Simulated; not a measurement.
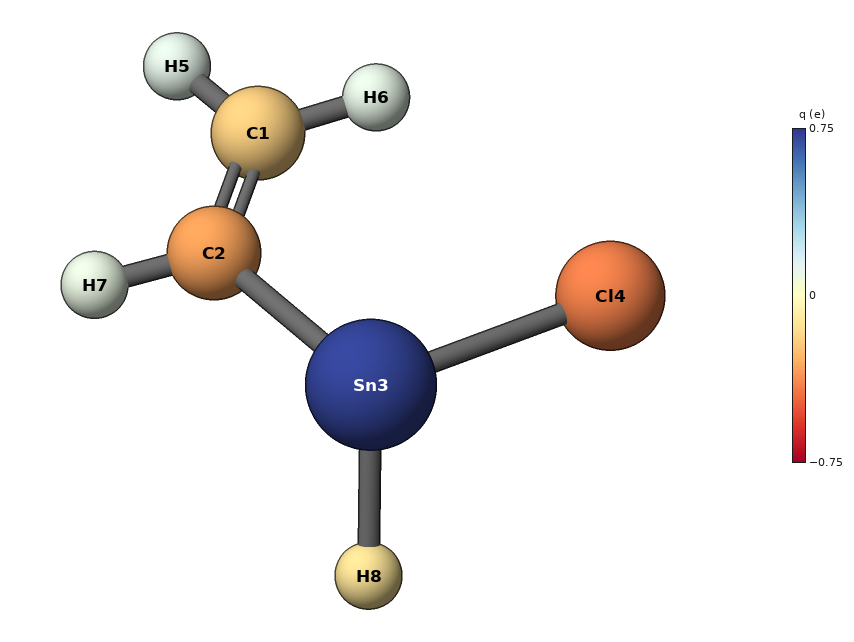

Atoms are coloured by their Mulliken charges. Charge 0, doublet. Computed geometry: PBE0-D4/def2-TZVP optimisation. Level of theory: UKS B3LYP-D4/def2-TZVPP, core potentials on Sn.

Question: Which atom carries the highest charge (most positive or least negative)?

Answer: Sn3 (0.71 e).

Question: And the lowest?

Answer: Cl4 (−0.40 e).

Give the Mulliken charges atom by atom.

```tsv
atom	value (e)
C1	−0.19
C2	−0.32
Sn3	0.71
Cl4	−0.40
H5	0.11
H6	0.11
H7	0.09
H8	−0.12
```

Mulliken values depend strongly on the basis set and can even reverse the polarity of a bond.

Timing: the B3LYP-D4/def2-TZVPP single point behind this (8 atoms in its input) took 5.5 s of wall time on 4 threads of Arm Neoverse V2. The host was shared, so the time is rough. The program was a development build.
